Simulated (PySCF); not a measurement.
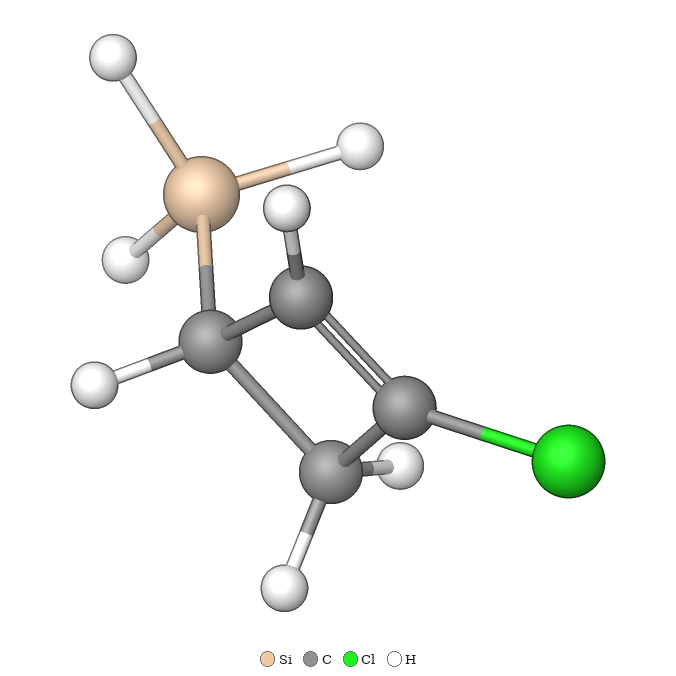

Rendered structure (ball-and-stick style).

Describe the molecule.

The molecule is C4H7ClSi. Its SMILES string is `[SiH3][C@@H]1C=C(Cl)C1`. Independent rings (smallest set): 1 of 4 members. Among its groups: alkene, C–Cl bond, Si–H bond. The point group is C1. Coordination, clear cases only: 1 Si tetrahedral; 1 C trigonal planar.

More results for the same structure follow; atom numbers are the same in all pictures, views and colours differ. The computed structure is the end point of a PBE0-D3(BJ)/def2-SVP optimisation. No frequency run is at hand to confirm it as a minimum.

## Geometry

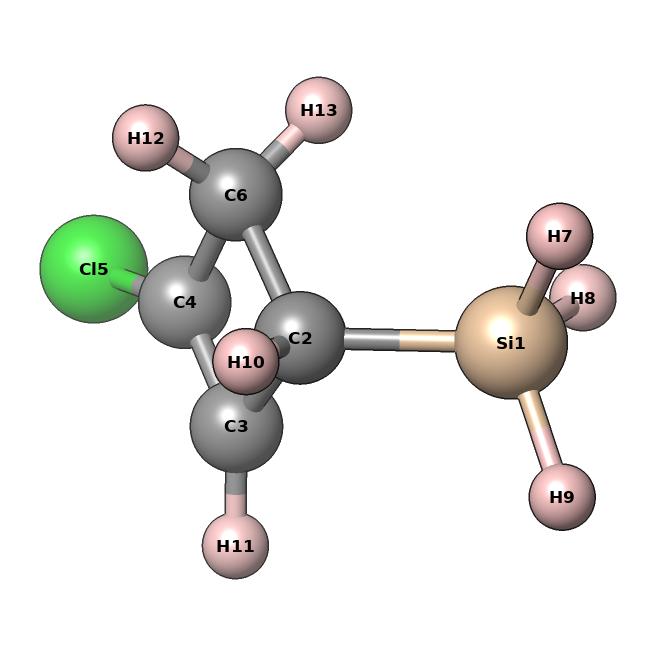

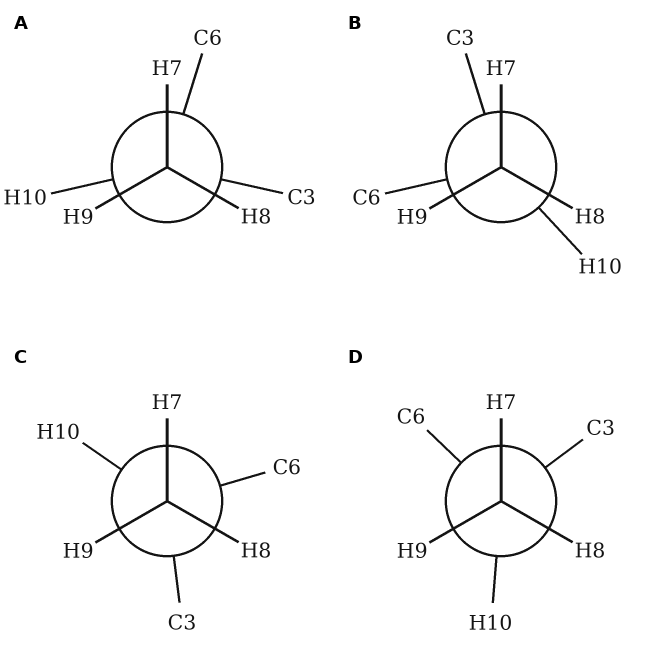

Depth is shown by fading: the farther an atom, the more it takes the colour of the background. Bonds that would overlap in a projection are set slightly apart. No frequency run is at hand to confirm it as a minimum.

Question: Which Newman projection shows the view along Si1–C2, with Si1 in front?

Answer: C. The torsion angle H7–Si1–C2–C6 is 74°, synclinal (gauche).

## NMR shielding

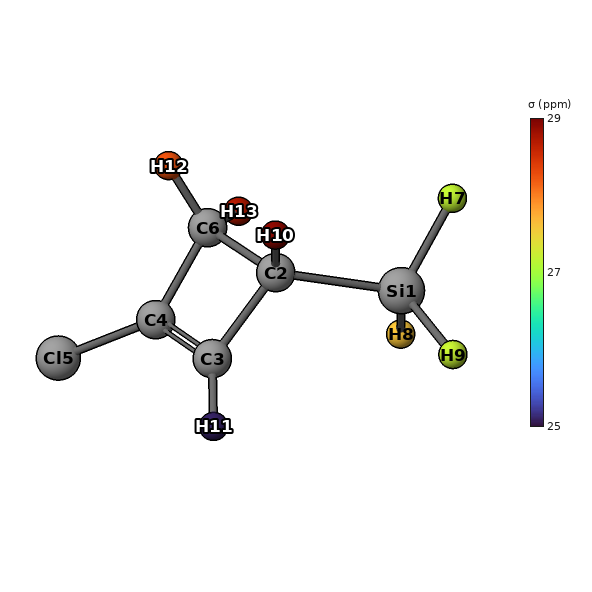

Atoms are coloured by their isotropic NMR shieldings (H only, the others grey). No frequency run is at hand to confirm it as a minimum. Properties computed with GIAO PBE0/pcSseg-2 NMR shielding, non-relativistic, gas phase (PySCF 2.14.0).

Question: Which H atom is the most shielded (lowest chemical shift)?

Answer: H10 (28.90 ppm).

Question: Which H atom is the least shielded (highest chemical shift)?

Answer: H11 (25.11 ppm).

Question: How wide is the range of H shifts?

Answer: 3.79 ppm.

List the isotropic NMR shieldings of the H atoms.

```json
{"atom": "H7", "σ (ppm)": "27.18"}
{"atom": "H8", "σ (ppm)": "27.60"}
{"atom": "H9", "σ (ppm)": "27.20"}
{"atom": "H10", "σ (ppm)": "28.90"}
{"atom": "H11", "σ (ppm)": "25.11"}
{"atom": "H12", "σ (ppm)": "28.24"}
{"atom": "H13", "σ (ppm)": "28.72"}
```

## Levels of theory compared

No frequency run is at hand to confirm it as a minimum. Program: PySCF 2.14.0.

Compare HOMO–LUMO gap (eV) at these levels: PBE0/6-311+G(2d,p); PBE0/6-31G*; PBE0/IGLO-III; PBE0/aug-cc-pVDZ; PBE0/cc-pVDZ; PBE0/cc-pVTZ; PBE0/def2-SVP; PBE0/def2-TZVP; PBE0/pcSseg-0; PBE0/pcSseg-2.

```csv
level,HOMO–LUMO gap (eV)
"PBE0/6-311+G(2d,p)",6.76
PBE0/6-31G*,7.09
PBE0/IGLO-III,6.84
PBE0/aug-cc-pVDZ,6.75
PBE0/cc-pVDZ,7.02
PBE0/cc-pVTZ,6.91
PBE0/def2-SVP,7.00
PBE0/def2-TZVP,6.86
PBE0/pcSseg-0,7.16
PBE0/pcSseg-2,6.83
```

## Quadrupole coupling

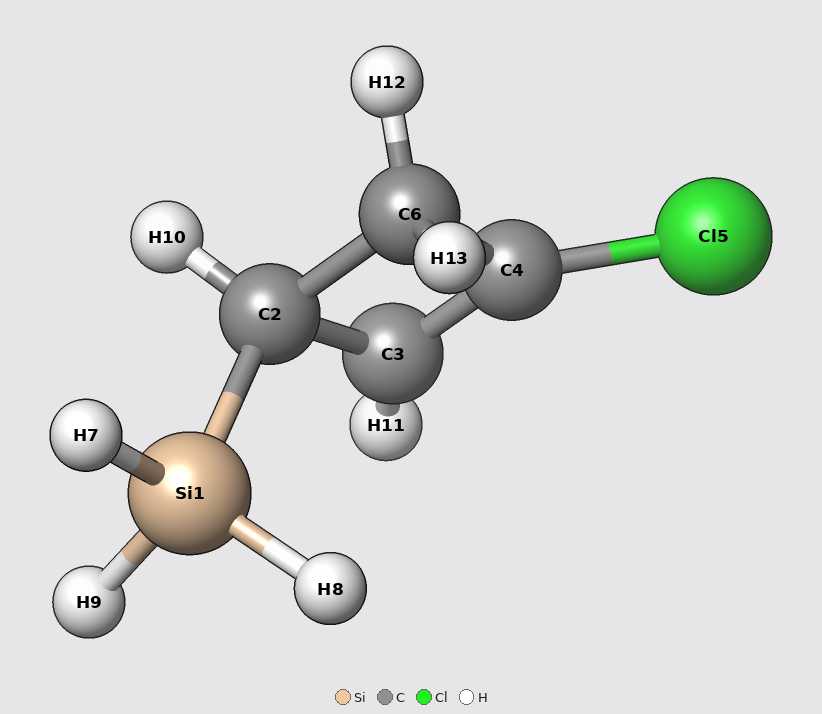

No frequency run is at hand to confirm it as a minimum. Electric field gradients from the ground-state density, PBE0/cc-pVTZ (PySCF 2.14.0), non-relativistic apart from any core potentials.

Give the largest field-gradient component, the quadrupole coupling constant and the asymmetry for 35Cl at Cl5 (Q = −81.7 mb), 2H at H7 (Q = 2.86 mb), 2H at H8 (Q = 2.86 mb).

```
atom  V_zz (a.u.)  e²qQ/h (MHz)     η
 Cl5        3.390         −65.1  0.11
  H7        0.137         0.092  0.01
  H8        0.137         0.092  0.01
```

Cost: 11 timed runs behind this (inputs of 13 atoms) took 10 to 92 s of wall time each (median 42 s), on one thread of Arm Neoverse N1. Among them: PBE0/pcSseg-0 NMR shielding, 10 s; PBE0/def2-SVP NMR shielding, 17 s; PBE0/6-311+G(2d,p) NMR shielding, 42 s; PBE0/def2-TZVP NMR shielding, 51 s; PBE0/cc-pVTZ NMR shielding, 68 s; PBE0/pcSseg-2 NMR shielding, 92 s. Each time covers all that its run computed. The hosts were shared with other jobs.
